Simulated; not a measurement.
**Ga3Pt2: a trial structure relaxed**

The task: take a trial cell of Ga3Pt2 to zero force and stress.

Method: DFT PBE, scalar-relativistic, plane waves, PAW.

### Step 1. The structure to begin with

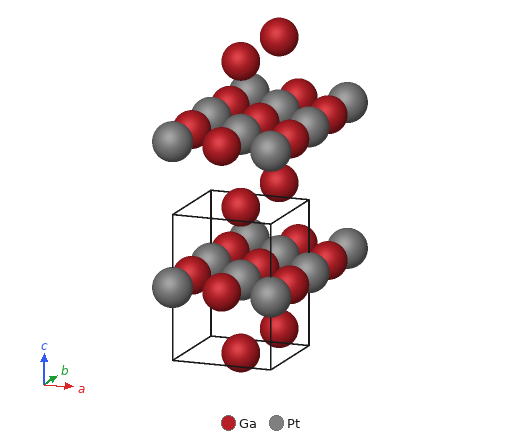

Start, viewed slightly off an axis; gallium red, platinum grey. 1×2×2 cells are drawn. Atoms on the faces are drawn again on the opposite ones.

Structure file:

```xyz
5
Lattice="3.8854 0.0000 0.0000 0.0000 3.8854 0.0000 0.0000 0.0000 5.5536" Properties=species:S:1:pos:R:3 pbc="T T T"
Ga    1.9427    1.9427    0.0000
Ga    0.0000    1.9427    2.7768
Ga    1.9427    0.0000    2.7768
Pt    1.9427    1.9427    2.7768
Pt    0.0000    0.0000    2.7768
```

A structure generator made this guess: random cell by space group and Wyckoff sites (P4/mmm, No. 123). The dimensions are guesses.

### Step 2. The guess as it stands, on a coarse mesh

input.yaml

```yaml
crystal:
  lattice:
    - [3.88540867, 0.0, 0.0]
    - [0.0, 3.88540867, 0.0]
    - [0.0, 0.0, 5.55361023]
  atoms:
    - { symbol: Ga, position: [0.5, 0.5, 0.0] }
    - { symbol: Ga, position: [0.0, 0.5, 0.5] }
    - { symbol: Ga, position: [0.5, 0.0, 0.5] }
    - { symbol: Pt, position: [0.5, 0.5, 0.5] }
    - { symbol: Pt, position: [0.0, 0.0, 0.5] }
basis:
  ecutwfc: 420
kpoints:
  mp_grid: { grid: [4, 4, 4] }
hamiltonian:
  xc: pbe
scf:
  occupations: { method: gaussian, width: 0.1 }
  lower_state_search: "off"
output:
  forces: true
  stress: true
  eigenvalues: true
```

Run with:

```sh
dft run input.yaml --threads 1 --pin off --max-ram 2560MiB --backend cpu --events-out ev --progress --plain --runs-dir out
```

The program printed, cut to the lines that bear on the results:

```text
[...]
SCF converged after 7 iterations
Free energy (F): -36371.142088 eV
[...]
E sigma→0 (E₀):  -36371.139161 eV
Entropy (-TS):   -0.005855 eV (-1.171 meV/atom)
Fermi energy:    15.635660 eV
[...]
--- Forces (eV/Å), atoms counted from 1 ---
  atom   1  Ga    -0.00000000    -0.00000000    -0.00000000
  atom   2  Ga     0.00000000    -0.00000000     0.00000000
  atom   3  Ga     0.00000000    -0.00000000    -0.00000000
  atom   4  Pt     0.00000000    -0.00000000    -0.00000000
  atom   5  Pt     0.00000000     0.00000000     0.00000000
[...]
--- Stress (GPa, compression-positive) ---
      251.893457       0.000000       0.000000
        0.000000     251.893457       0.000000
        0.000000       0.000000       5.545938
  P = ⅓ Tr σ = 169.7776 GPa (1697.776 kbar)
--- Band table (eV; the first three rows and the last of 18) ---
[...]
```

It took 5 s on 1 thread of Intel Xeon Platinum 8259CL at 2.50GHz (Skylake/Cascade Lake), shared host; peak memory 0.43 GiB.

The probe gives pressure 169.8 GPa, largest force 0.00 eV/Å, gap on this mesh none (metal). A guess like this is first relaxed loosely on the coarse mesh.

(Continued in part 2 of 3.)
